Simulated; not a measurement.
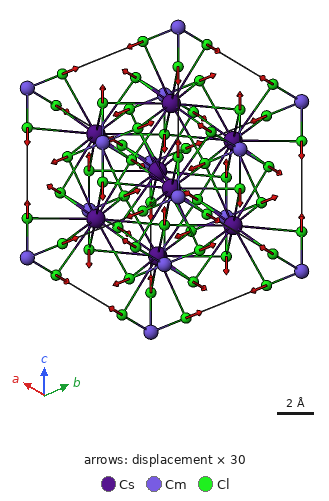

A relaxation of a crystal of Cs2CmCl6 (built on the K2PtCl6 type) (coarse preliminary run). The starting structure is drawn; red arrows show the displacements, 30 times their true length.

The picture is a ball-and-stick view of the conventional cell (4 times the calculation's cell), seen from a free direction. Lengths and directions refer to the drawn axes.

Case: volume 38.136 Å^3/atom.

All numbers below come from an electronic-structure code, DFT PBE, scalar-relativistic, plane waves, PAW. Set-up: plane-wave cutoff 420 eV; k-point mesh 4 × 4 × 4; occupations gaussian; smearing width 0.05 eV; collinear spin; atoms relaxed in a fixed cell; force threshold 0.04 eV/Å; at most 40 steps.

Atoms of which element are displaced furthest, and by how much?

Answer. Chlorine: up to 0.042 Å, against 0.000 Å for caesium.

What did the optimiser do to the structure, and how much energy did it gain?

Answer. The largest moves, 0.042 Å, are those of Cl atoms. Cs and Cm stay in place. The cell doesn't change. Near-neighbour distances that change, for instance: Cl–Cm 2.590 → 2.632 Å. The space group stays Fm-3m (No. 225). The energy falls by 4.7 meV per atom in 2 geometry steps. Largest force component: 0.35 eV/Å at the start, 0.0054 eV/Å at the end. The run may lie on a higher electronic state than the lowest, so the end point isn't shown to be the ground-state structure.

Run time: the PBE relaxation behind this (9 atoms in its input) needed 57 s on 4 threads (processor not recorded). The program was a development build.
